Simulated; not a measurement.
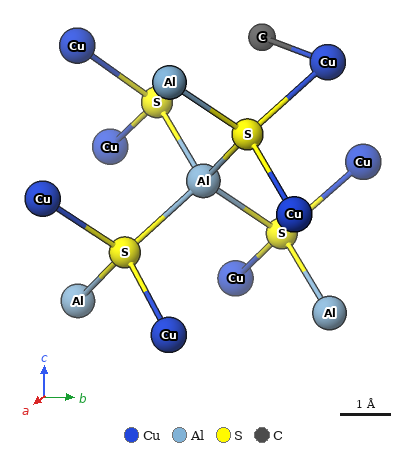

Starting structure of a defect cell of composition Cu₁₆Al₁₆S₃₂C. Style: ball-and-stick. Shown: the atoms within 4.2 Å of the atom that moves most (axes of the cell of the calculation (origin shifted)), slightly off an axis.

Method: DFT, PBEsol, PAW, plane waves.

Set-up: plane-wave cutoff 420 eV; k-point mesh 1 × 1 × 1; mesh shifted by (0.25, 0.25, 0.25); no spin polarisation; atoms relaxed in a fixed cell; force threshold 0.03 eV/Å; at most 80 steps.

```xyz
65
Lattice="10.5094 0.0000 0.0000 0.0000 10.5094 0.0000 0.0000 0.0000 10.4605" Properties=species:S:1:pos:R:3 pbc="T T T"
Cu   10.4645    0.0154   10.4575
Cu   10.4974    5.2468   10.4203
Cu    5.2778    0.0030    0.0026
Cu    5.2590    5.2371    0.0205
Cu    0.0050    2.6076    2.6346
Cu    0.0027    7.8789    2.6101
Cu    5.2580    2.6104    2.5994
Cu    5.2678    7.9171    2.5893
Cu    2.6302    0.0031    7.8455
Cu    2.6217    5.2761    7.8801
Cu    7.8761   10.4929    7.8278
Cu    7.8735    5.2264    7.8470
Cu    2.6007    2.6411    5.2725
Cu    2.6335    7.9021    5.2259
Cu    7.8863    2.6255    5.2519
Cu    7.9026    7.8806    5.2107
Al    0.0050   10.5036    5.2198
Al    0.0222    5.2698    5.1998
Al    5.2914   10.4989    5.2060
Al    4.4934    4.5116    5.2409
Al    2.6584    0.0246    2.5746
Al    2.6500    5.2602    2.6076
Al    7.8774    0.0088    2.5952
Al    7.8845    5.2684    2.5991
Al    2.5789    2.6178    0.0217
Al    2.6228    7.8651   10.4527
Al    7.8715    2.6350   10.4193
Al    7.8821    7.9117    0.0104
Al    0.0038    2.6620    7.8292
Al    0.0276    7.8636    7.8529
Al    5.2897    2.6017    7.8220
Al    5.2751    7.8811    7.8310
S     1.3412    1.3292    1.3366
S     1.3158    6.5474    1.3123
S     6.5902    1.3037    1.3140
S     6.5754    6.5600    1.3071
S     1.2936    1.2996    6.5258
S     1.3182    6.5780    6.5127
S     6.5436    1.3079    6.5369
S     6.5296    6.6038    6.4913
S     3.9359    3.9408    1.3100
S     3.9169    9.1920    1.3484
S     9.1707    3.9678    1.3151
S     9.1895    9.1773    1.3305
S     3.9575    1.3429    3.9188
S     3.9215    6.6013    3.8970
S     9.2113    1.2947    3.9437
S     9.2063    6.5488    3.9149
S     1.3250    3.9095    3.9193
S     1.3173    9.1804    3.9645
S     6.5761    3.9440    3.8758
S     6.5581    9.2226    3.8973
S     1.2929    3.9363    9.1359
S     1.3173    9.1540    9.1468
S     6.5840    3.8940    9.1230
S     6.5473    9.2027    9.1822
S     3.9490    3.9418    6.5229
S     3.9421    9.1709    6.5791
S     9.2048    3.9862    6.5308
S     9.2154    9.2101    6.5304
S     3.9036    1.3618    9.1644
S     3.9373    6.5826    9.1296
S     9.2248    1.3321    9.1370
S     9.2258    6.6030    9.1603
C     6.0393    6.0019    5.2265
```

### What does the optimiser find from here?

The energy falls by 12.803 eV per cell of the calculation in 10 geometry steps. Largest force component: 36 eV/Å at the start, 0.024 eV/Å at the end. The atom that moves furthest is Al24 (0.87 Å roughly along [−1 1 2]). Largest moves by element: Al 0.87 Å, S 0.50 Å, C 0.47 Å, Cu 0.46 Å. The cell stays as it was. Some distances before and after: Al24–C65 3.293 → 2.068 Å, Al24–S43 2.235 → 2.768 Å, Cu16–C65 2.646 → 2.781 Å, Al24–S36 2.247 → 2.332 Å. New bonds form: Al24–C65 (3.29 → 2.07 Å). Bond angles that change, for instance: S48–Al24–S51 110.0° → 139.9°, S36–Al24–S43 109.8° → 85.1°, S43–Al24–S51 108.5° → 87.0°. The run may lie on a higher electronic state than the lowest, so the end point isn't shown to be the ground-state structure. The run took 19 s on 1 × NVIDIA GB300 Max-Q with 8 threads of Arm Neoverse-V2, peak memory 2 GiB.

After the run, drawn alike:

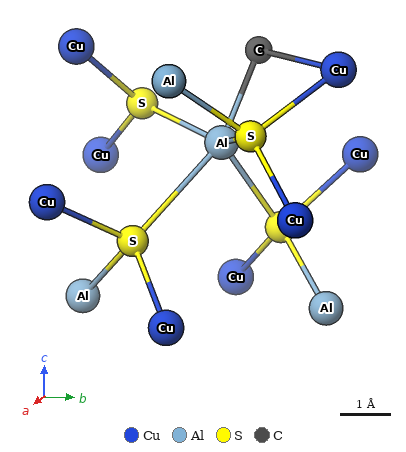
